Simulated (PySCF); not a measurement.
# C$_{4}$H$_{12}$N$_{2}$Si$_{2}$: what the fields show

The calculation's input:

```
{"job": {"kind": "nmr", "xc": "PBE0", "basis": "pcSseg-1"}, "charge": 0, "multiplicity": 1}
C      3.311224     0.780524     0.063233
Si     2.705605    -0.812033    -0.752124
N      0.981317    -0.889961    -0.537458
Si    -0.136987     0.310522    -0.006884
C     -1.874827    -0.442095    -0.172892
C     -2.946833     0.530157     0.322100
C     -4.259726    -0.042455     0.178212
N     -5.286461    -0.529235     0.047632
H      2.822026     1.649386    -0.365401
H      3.104847     0.780490     1.128894
H      4.381565     0.903854    -0.067535
H      3.013716    -0.812407    -2.189431
H      3.283498    -2.000825    -0.112285
H      0.575357    -1.768543    -0.817331
H     -0.055960     1.519334    -0.838675
H      0.105471     0.669207     1.397941
H     -2.083546    -0.696856    -1.213283
H     -1.949354    -1.369784     0.396656
H     -2.785999     0.770600     1.376320
H     -2.910082     1.460798    -0.250421
```

Command:

```sh
OMP_NUM_THREADS=1 python probes_run.py task.json out
```

Geometry: GFN2-xTB.

These are results of PBE0/pcSseg-1, SCF density, gas phase, non-relativistic in PySCF, not measurements.

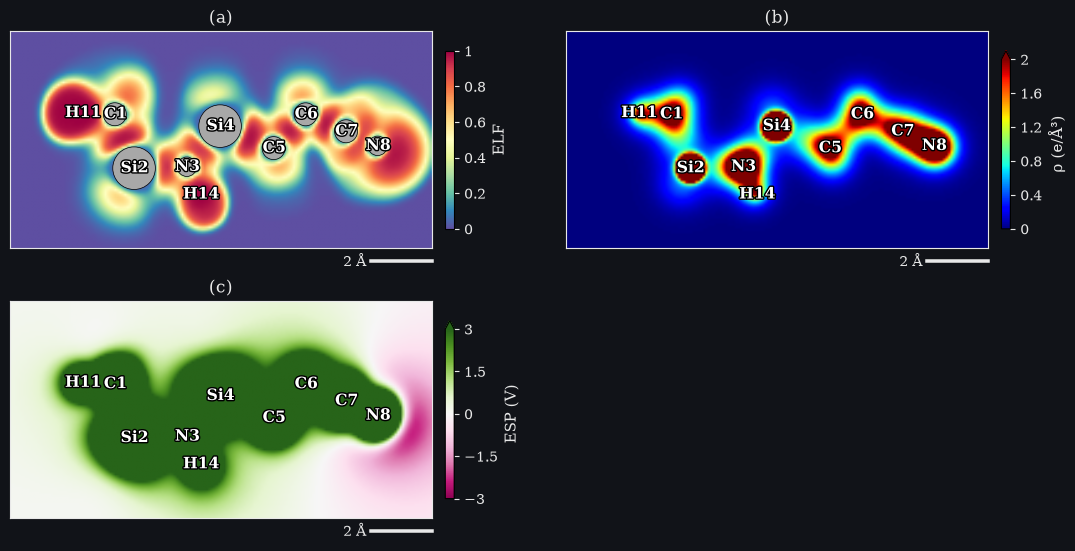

Figure 1. (a) electron localisation function; (b) total electron density; (c) electrostatic potential on the plane of atoms C5, C6 and C7. Grey discs cover the atomic cores in the ELF map.

Q: What does the map show?

A:
- The section cuts through C, Si, N and H sites.
- C–N (1.14 Å): ρ at the midpoint is about 3.6 e/Å³; the ELF peaks at about 0.85 between the atoms: a multiple bond.
- C–C (1.44 Å): the density is about 1.8 e/Å³ at the midpoint; the ELF peaks at about 0.95 between the atoms: a covalent bond.
- Si–N (1.72 Å): the density is about 1.1 e/Å³ at the midpoint; the ELF peaks at about 0.90 between the atoms: a polar covalent bond.
- C–Si (1.89 Å): ρ is about 0.94 e/Å³ halfway; the ELF peaks at about 0.95 between the atoms; a covalent bond.
- N–H (1.01 Å): ρ at the midpoint is about 2.8 e/Å³; the ELF climbs to about 1 towards the hydrogen, as it does in any bond to H; a covalent bond by its length.
- The ELF also peaks beside N8, away from the bonds: lone-pair regions.
- In this plane, outside the dense part of the molecule, the potential is most negative (−2.3 V) near N8.

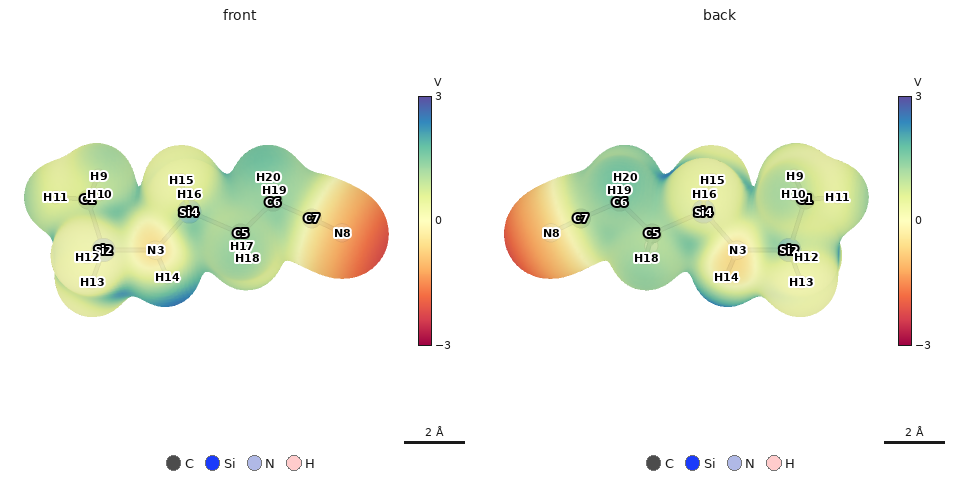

Figure 2. The electrostatic potential painted on the density surface at 0.004 e/bohr³, seen from the front and from behind; the colour scale runs from red (negative) to blue (positive).

Q: Describe the electrostatic potential map.

A: The most negative region (about −2.1 V) lies over N8, the most positive (about +2.4 V) over Si4 and H14. N8 is a likely acceptor of a hydrogen bond.

Q: How polar is the molecule by this calculation?

A: Its dipole moment is 3.94 D.

Cost: a run of the PBE0/pcSseg-1 NMR shielding calculation behind this (20 atoms in its input) took 62 s of wall time on one thread of Intel Xeon, with a peak memory of 0.99 GiB. The host was shared with other jobs.
